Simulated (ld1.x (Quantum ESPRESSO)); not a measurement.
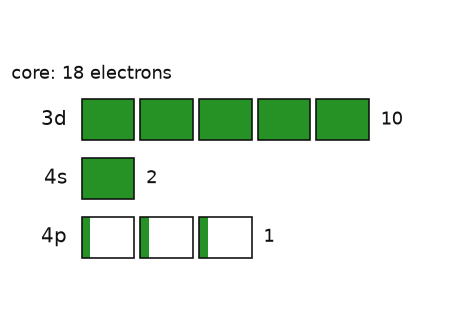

*The valence shells of the reference configuration: a box for each of the 2l + 1 orbitals, shaded by the share of the shell that is filled, with the electron count at the right.*

**Run report: Ga, pseudopotential generation (part 1 of 2)**

System: gallium (Ga, Z = 31), core [Ar], reference valence 3d10 4s2 4p1, valence charge 13.
Method: TM potential, PBEsol, scalar-relativistic, made with ld1.x (Quantum ESPRESSO) 7.5.

**Input file**
```
 &input
   title='Ga', zed=31., rel=1, dft='PBESOL', iswitch=3,
   config='[Ar] 3d10 4s2 4p1',
   nld=3, rlderiv=1.85, eminld=-3.0, emaxld=5.0, deld=0.02
 /
 &inputp
   pseudotype=2, tm=.true., lloc=2,
   nlcc=.false.,
   file_pseudopw='Ga.UPF', file_wfcaegen='ae.wfc', file_wfcncgen='nc.wfc', file_beta='beta', file_chi='chi'
 /
3
4S  1  0   2.00   0.00  1.65  1.65  0.0
4P  2  1   1.00   0.00  1.70  1.70  0.0
3D  3  2  10.00   0.00  1.35  1.35  0.0
 &test
   configts(1)='3d10 4s2 4p1'
 /
```

**Input of the test run**
```
 &input
   title='Ga', zed=31., rel=1, dft='PBESOL', iswitch=2,
   config='[Ar] 3d10 4s2 4p1'
 /
 &test
   file_pseudo='Ga.UPF', nconf=8,
   configts(1)='3d10 4s2 4p1',
   configts(2)='3d10 4s2 4p0',
   configts(3)='3d10 4s1 4p0',
   configts(4)='3d10 4s0 4p0',
   configts(5)='3d10 4s2 4p0.5',
   configts(6)='3d9 4s2 4p2',
   configts(7)='3d10 4s2 4p1.3',
   configts(8)='3d9 4s0 4p0'
 /
```

Command:
```bash
ld1.x < Ga.in > Ga.out
```

**The program's output**
```
     Program LD1 v.7.5
     --------------------------- All-electron run ----------------------------

     Ga
     scalar relativistic calculation

     atomic number is 31.00
     dft =PBESOL   lsd =0 sic =0 latt =0  beta=0.20 tr2=1.0E-14
     Exchange-correlation= PBESOL
                           (   1   4  10   8   0   0   0)
     mesh =1205 r(mesh) = 101.09016 a.u. xmin = -7.00 dx = 0.01250
     1 Ry =  13.60569312 eV, c = 137.03599908

     n l     nl                  e(Ry)          e(Ha)          e(eV)
     1 0     1S 1( 2.00)      -751.2393      -375.6196    -10221.1308
     2 0     2S 1( 2.00)       -92.6973       -46.3486     -1261.2108
     2 1     2P 1( 6.00)       -80.7184       -40.3592     -1098.2298
     3 0     3S 1( 2.00)       -10.8614        -5.4307      -147.7773
     3 1     3P 1( 6.00)        -7.2530        -3.6265       -98.6819
     3 2     3D 1(10.00)        -1.4084        -0.7042       -19.1618
     4 0     4S 1( 2.00)        -0.6587        -0.3294        -8.9623
     4 1     4P 1( 1.00)        -0.1889        -0.0945        -2.5706

     final scf error:  5.8E-15 reached in  29 iterations

     Etot =   -3884.919876 Ry,   -1942.459938 Ha,  -52857.027641 eV

     Ekin =    3950.569792 Ry,    1975.284896 Ha,   53750.240245 eV
     Encl =   -9365.519737 Ry,   -4682.759868 Ha, -127424.387475 eV
     Eh   =    1677.958912 Ry,     838.979456 Ha,   22829.794027 eV
     Exc  =    -147.928843 Ry,     -73.964421 Ha,   -2012.674438 eV

     normalization and overlap integrals

     s(1S/1S) =  1.000000  <r> =   0.0486  <r2> =    0.0032  r(max) =   0.0319
     s(2S/2S) =  1.000000  <r> =   0.2180  <r2> =    0.0561  r(max) =   0.1833
     s(2P/2P) =  1.000000  <r> =   0.1908  <r2> =    0.0446  r(max) =   0.1464
     s(3S/3S) =  1.000000  <r> =   0.6523  <r2> =    0.4915  r(max) =   0.5647
     s(3P/3P) =  1.000000  <r> =   0.6795  <r2> =    0.5450  r(max) =   0.5647
     s(3D/3D) =  1.000000  <r> =   0.8108  <r2> =    0.8637  r(max) =   0.5305
     s(4S/4S) =  1.000000  <r> =   2.3400  <r2> =    6.3737  r(max) =   1.8984
     s(4P/4P) =  1.000000  <r> =   3.3910  <r2> =   13.9148  r(max) =   2.5307

     ------------------------ End of All-electron run ------------------------

     --------------------- Generating NC pseudopotential ---------------------

      Generating local pot.: lloc=2, matching radius rcloc =   1.3500

      Wfc   4S  rcut= 1.634  Using Troullier-Martins method

      Wfc   4P  rcut= 1.718  Using Troullier-Martins method

     ------------------- End of pseudopotential generation -------------------

     --------------------------- All-electron run ----------------------------

     Ga
     scalar relativistic calculation

     atomic number is 31.00
     dft =PBESOL   lsd =0 sic =0 latt =0  beta=0.20 tr2=1.0E-14
     Exchange-correlation= PBESOL
                           (   1   4  10   8   0   0   0)
     mesh =1205 r(mesh) = 101.09016 a.u. xmin = -7.00 dx = 0.01250
     1 Ry =  13.60569312 eV, c = 137.03599908

     n l     nl                  e(Ry)          e(Ha)          e(eV)
     1 0     1S 1( 2.00)      -751.2393      -375.6196    -10221.1308
     2 0     2S 1( 2.00)       -92.6973       -46.3486     -1261.2108
     2 1     2P 1( 6.00)       -80.7184       -40.3592     -1098.2298
     3 0     3S 1( 2.00)       -10.8614        -5.4307      -147.7773
     3 1     3P 1( 6.00)        -7.2530        -3.6265       -98.6819
     3 2     3D 1(10.00)        -1.4084        -0.7042       -19.1618
     4 0     4S 1( 2.00)        -0.6587        -0.3294        -8.9623
     4 1     4P 1( 1.00)        -0.1889        -0.0945        -2.5706

     final scf error:  5.8E-15 reached in  29 iterations

     Etot =   -3884.919876 Ry,   -1942.459938 Ha,  -52857.027641 eV

     Ekin =    3950.569792 Ry,    1975.284896 Ha,   53750.240245 eV
     Encl =   -9365.519737 Ry,   -4682.759868 Ha, -127424.387475 eV
     Eh   =    1677.958912 Ry,     838.979456 Ha,   22829.794027 eV
     Exc  =    -147.928843 Ry,     -73.964421 Ha,   -2012.674438 eV

     normalization and overlap integrals

     s(1S/1S) =  1.000000  <r> =   0.0486  <r2> =    0.0032  r(max) =   0.0319
     s(2S/2S) =  1.000000  <r> =   0.2180  <r2> =    0.0561  r(max) =   0.1833
     s(2P/2P) =  1.000000  <r> =   0.1908  <r2> =    0.0446  r(max) =   0.1464
     s(3S/3S) =  1.000000  <r> =   0.6523  <r2> =    0.4915  r(max) =   0.5647
     s(3P/3P) =  1.000000  <r> =   0.6795  <r2> =    0.5450  r(max) =   0.5647
     s(3D/3D) =  1.000000  <r> =   0.8108  <r2> =    0.8637  r(max) =   0.5305
     s(4S/4S) =  1.000000  <r> =   2.3400  <r2> =    6.3737  r(max) =   1.8984
     s(4P/4P) =  1.000000  <r> =   3.3910  <r2> =   13.9148  r(max) =   2.5307

     ------------------------ End of All-electron run ------------------------

     Computing logarithmic derivative in   1.84003
     Message from routine run_pseudo:
     Warning: convergence not achieved
     Computing logarithmic derivative in   1.84003
     Computing the partial wave expansion
     R is outside the sphere for l=    0 j= 0.00
     R is outside the sphere for l=    1 j= 0.00
       no projector for channel:   2

     ---------------------- Testing the pseudopotential ----------------------

     Ga
     scalar relativistic calculation

     atomic number is 31.00   valence charge is 13.00
     dft =PBESOL   lsd =0 sic =0 latt =0  beta=0.20 tr2=1.0E-14
     mesh =1205 r(mesh) = 101.09016 xmin = -7.00 dx = 0.01250

     n l     nl             e AE (Ry)        e PS (Ry)    De AE-PS (Ry)
     3 2     3D   1(10.00)       -1.40837       -1.40837        0.00001
     1 0     4S   1( 2.00)       -0.65871       -0.65872        0.00000
     2 1     4P   1( 1.00)       -0.18894       -0.18894       -0.00000

     eps = 6.7E-12  iter =201

     Etot =   -3884.919876 Ry,   -1942.459938 Ha,  -52857.027641 eV
     Etotps =  -147.502311 Ry,     -73.751156 Ha,   -2006.871178 eV

     Ekin =     187.719551 Ry,      93.859775 Ha,    2554.054598 eV
     Encl =    -455.041323 Ry,    -227.520662 Ha,   -6191.152606 eV
     Ehrt =     137.933928 Ry,      68.966964 Ha,    1876.686693 eV
     Ecxc =     -19.643478 Ry,      -9.821739 Ha,    -267.263137 eV
     Epseu=       1.529012 Ry,       0.764506 Ha,      20.803274 eV

     ---------------------- End of pseudopotential test ----------------------
```

**Output of the test run (extracts)**
```
     ---------------------- Testing the pseudopotential ----------------------

     Ga
     scalar relativistic calculation

     atomic number is 31.00   valence charge is 13.00
     dft =PBESOL   lsd =0 sic =0 latt =0  beta=0.20 tr2=1.0E-14
     mesh =1205 r(mesh) = 101.09016 xmin = -7.00 dx = 0.01250

     n l     nl             e AE (Ry)        e PS (Ry)    De AE-PS (Ry)
     3 2     3D   1(10.00)       -1.40837       -1.40837        0.00001
     1 0     4S   1( 2.00)       -0.65871       -0.65872        0.00000
     2 1     4P   1( 1.00)       -0.18894       -0.18894       -0.00000

     eps = 2.7E-12  iter =201

     Etot =   -3884.919876 Ry,   -1942.459938 Ha,  -52857.027641 eV
     Etotps =  -147.502311 Ry,     -73.751156 Ha,   -2006.871178 eV

     Ekin =     187.719551 Ry,      93.859775 Ha,    2554.054598 eV
     Encl =    -455.041323 Ry,    -227.520662 Ha,   -6191.152606 eV
     Ehrt =     137.933928 Ry,      68.966964 Ha,    1876.686693 eV
     Ecxc =     -19.643478 Ry,      -9.821739 Ha,    -267.263137 eV
     Epseu=       1.529012 Ry,       0.764506 Ha,      20.803274 eV

     ---------------------- End of pseudopotential test ----------------------

     ---------------------- Testing the pseudopotential ----------------------

     Ga
     scalar relativistic calculation

     atomic number is 31.00   valence charge is 13.00
     dft =PBESOL   lsd =0 sic =0 latt =0  beta=0.20 tr2=1.0E-14
     mesh =1205 r(mesh) = 101.09016 xmin = -7.00 dx = 0.01250

     n l     nl             e AE (Ry)        e PS (Ry)    De AE-PS (Ry)
     3 2     3D   1(10.00)       -2.01811       -2.01517       -0.00294
     1 0     4S   1( 2.00)       -1.20258       -1.20263        0.00006
     2 1     4P   1( 0.00)       -0.66527       -0.66534        0.00008

     eps = 3.2E-12  iter =201

     Etot =   -3884.502444 Ry,   -1942.251222 Ha,  -52851.348190 eV
     Etotps =  -147.084803 Ry,     -73.542402 Ha,   -2001.190697 eV
     dEtot_ae =       0.417432 Ry
     dEtot_ps =       0.417508 Ry,   Delta E=      -0.000076 Ry

     Ekin =     187.576257 Ry,      93.788128 Ha,    2552.104985 eV
     Encl =    -447.311276 Ry,    -223.655638 Ha,   -6085.979952 eV
     Ehrt =     130.436574 Ry,      65.218287 Ha,    1774.679996 eV
     Ecxc =     -19.287925 Ry,      -9.643963 Ha,    -262.425593 eV
     Epseu=       1.501568 Ry,       0.750784 Ha,      20.429868 eV

     ---------------------- End of pseudopotential test ----------------------

     ---------------------- Testing the pseudopotential ----------------------

     Ga
     scalar relativistic calculation

     atomic number is 31.00   valence charge is 13.00
     dft =PBESOL   lsd =0 sic =0 latt =0  beta=0.20 tr2=1.0E-14
     mesh =1205 r(mesh) = 101.09016 xmin = -7.00 dx = 0.01250

     n l     nl             e AE (Ry)        e PS (Ry)    De AE-PS (Ry)
     3 2     3D   1(10.00)       -2.89489       -2.88604       -0.00885  !
     1 0     4S   1( 1.00)       -1.91329       -1.91264       -0.00065
     2 1     4P   1( 0.00)       -1.29739       -1.29715       -0.00024

     eps = 1.2E-11  iter =201

     Etot =   -3882.949002 Ry,   -1941.474501 Ha,  -52830.212540 eV
     Etotps =  -145.531366 Ry,     -72.765683 Ha,   -1980.055107 eV
     dEtot_ae =       1.970874 Ry
     dEtot_ps =       1.970945 Ry,   Delta E=      -0.000071 Ry

     Ekin =     188.471176 Ry,      94.235588 Ha,    2564.280981 eV
     Encl =    -436.656875 Ry,    -218.328438 Ha,   -5941.019446 eV
     Ehrt =     120.494713 Ry,      60.247357 Ha,    1639.414092 eV
     Ecxc =     -18.761828 Ry,      -9.380914 Ha,    -255.267678 eV
     Epseu=       0.921448 Ry,       0.460724 Ha,      12.536943 eV

     ---------------------- End of pseudopotential test ----------------------

     ---------------------- Testing the pseudopotential ----------------------

     Ga
     scalar relativistic calculation

     atomic number is 31.00   valence charge is 13.00
     dft =PBESOL   lsd =0 sic =0 latt =0  beta=0.20 tr2=1.0E-14
     mesh =1205 r(mesh) = 101.09016 xmin = -7.00 dx = 0.01250

     n l     nl             e AE (Ry)        e PS (Ry)    De AE-PS (Ry)
     3 2     3D   1(10.00)       -3.85556       -3.83923       -0.01633  !
     1 0     4S   1( 0.00)       -2.66820       -2.66240       -0.00581  !
     2 1     4P   1( 0.00)       -1.97821       -1.97360       -0.00461

     eps = 5.4E-15  iter = 20

     Etot =   -3880.661650 Ry,   -1940.330825 Ha,  -52799.091522 eV
     Etotps =  -143.246405 Ry,     -71.623202 Ha,   -1948.966624 eV
     dEtot_ae =       4.258226 Ry
     dEtot_ps =       4.255906 Ry,   Delta E=       0.002320 Ry

     Ekin =     189.725917 Ry,      94.862958 Ha,    2581.352602 eV
     Encl =    -425.141100 Ry,    -212.570550 Ha,   -5784.339342 eV
     Ehrt =     110.428243 Ry,      55.214121 Ha,    1502.452785 eV
     Ecxc =     -18.259464 Ry,      -9.129732 Ha,    -248.432668 eV

     ---------------------- End of pseudopotential test ----------------------

     ---------------------- Testing the pseudopotential ----------------------

     Ga
     scalar relativistic calculation

     atomic number is 31.00   valence charge is 13.00
     dft =PBESOL   lsd =0 sic =0 latt =0  beta=0.20 tr2=1.0E-14
     mesh =1205 r(mesh) = 101.09016 xmin = -7.00 dx = 0.01250

     n l     nl             e AE (Ry)        e PS (Ry)    De AE-PS (Ry)
     3 2     3D   1(10.00)       -1.69136       -1.69025       -0.00110
     1 0     4S   1( 2.00)       -0.91545       -0.91546        0.00001
     2 1     4P   1( 0.50)       -0.41271       -0.41272        0.00002

     eps = 4.6E-12  iter =201

     Etot =   -3884.770904 Ry,   -1942.385452 Ha,  -52855.000767 eV
     Etotps =  -147.353322 Ry,     -73.676661 Ha,   -2004.844076 eV
     dEtot_ae =       0.148972 Ry
     dEtot_ps =       0.148989 Ry,   Delta E=      -0.000017 Ry

     Ekin =     187.644326 Ry,      93.822163 Ha,    2553.031110 eV
     Encl =    -451.430320 Ry,    -225.715160 Ha,   -6142.022402 eV
     Ehrt =     134.382384 Ry,      67.191192 Ha,    1828.365480 eV
     Ecxc =     -19.476876 Ry,      -9.738438 Ha,    -264.996399 eV
     Epseu=       1.527165 Ry,       0.763582 Ha,      20.778136 eV

     ---------------------- End of pseudopotential test ----------------------

     ---------------------- Testing the pseudopotential ----------------------

     Ga
     scalar relativistic calculation

     atomic number is 31.00   valence charge is 13.00
     dft =PBESOL   lsd =0 sic =0 latt =0  beta=0.20 tr2=1.0E-14
     mesh =1205 r(mesh) = 101.09016 xmin = -7.00 dx = 0.01250

     n l     nl             e AE (Ry)        e PS (Ry)    De AE-PS (Ry)
     3 2     3D   1( 9.00)       -2.06276       -2.10581        0.04305  !
     1 0     4S   1( 2.00)       -0.83508       -0.83391       -0.00117
     2 1     4P   1( 2.00)       -0.28580       -0.28362       -0.00218

     eps = 5.3E-13  iter =201

     Etot =   -3883.426295 Ry,   -1941.713147 Ha,  -52836.706433 eV
     Etotps =  -145.987214 Ry,     -72.993607 Ha,   -1986.257232 eV
     dEtot_ae =       1.493581 Ry
     dEtot_ps =       1.515097 Ry,   Delta E=      -0.021516 Ry

     Ekin =     179.520198 Ry,      89.760099 Ha,    2442.496730 eV
     Encl =    -439.691920 Ry,    -219.845960 Ha,   -5982.313331 eV
     Ehrt =     130.536573 Ry,      65.268287 Ha,    1776.040556 eV
     Ecxc =     -18.736613 Ry,      -9.368306 Ha,    -254.924602 eV
     Epseu=       2.384547 Ry,       1.192274 Ha,      32.443416 eV
```

(Continued in part 2.) Outcome of the run: generated, with a ghost state.

Time and hardware: the run behind this took 3.6 s on one thread (processor not recorded).
